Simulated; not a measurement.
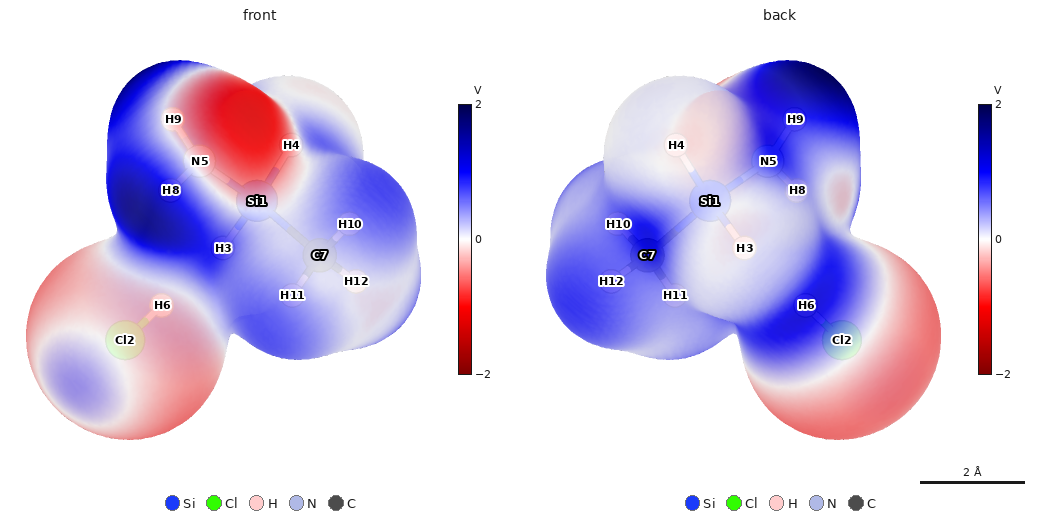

Figure 1: CH7NSi···HCl. The molecular electrostatic potential painted on the density surface at 0.002 e/bohr³, seen from the front and from behind; the colour scale runs from red (negative) to blue (positive).

The product side of a reaction path; geometry: PBE0-D4/def2-TZVP.

These are results of RKS PBE0-D4/def2-TZVPP, not measurements.

```xyz
12

Si   -0.7100    0.4101    0.1388
Cl    0.9224   -2.9567    0.0560
H    -1.3445   -0.9140   -0.2217
H    -1.8398    1.3565    0.3301
N     0.1745    0.3741    1.6084
H    -0.1550   -2.2564   -0.0803
C     0.3975    0.8758   -1.2801
H     0.9855   -0.2200    1.6877
H    -0.3162    0.4266    2.4864
H     0.8319    1.8654   -1.1242
H     1.2137    0.1554   -1.3812
H    -0.1598    0.8831   -2.2201
```

Where is the surface potential most negative and most positive?

The most negative region (about −1.1 V, or −25 kcal/mol for a unit charge) lies over N5, the most positive (about +1.8 V, or +42 kcal/mol for a unit charge) over H9. Cl2 shows a σ-hole: about +0.4 V, or +9 kcal/mol for a unit charge at the tip opposite its bond, against about −0.4 V, or −9 kcal/mol for a unit charge on its flanks. N5 is a likely acceptor of a hydrogen bond.

Timing: the PBE0-D4/def2-TZVPP run behind this (12 atoms in its input) took 2.4 s of wall time on 4 threads of Arm Neoverse V2. The command was `dft run in.yaml --threads 4 --pin off --events-out ev --progress --plain --max-ram 9574MiB`. The host was shared, and the program was a development build.
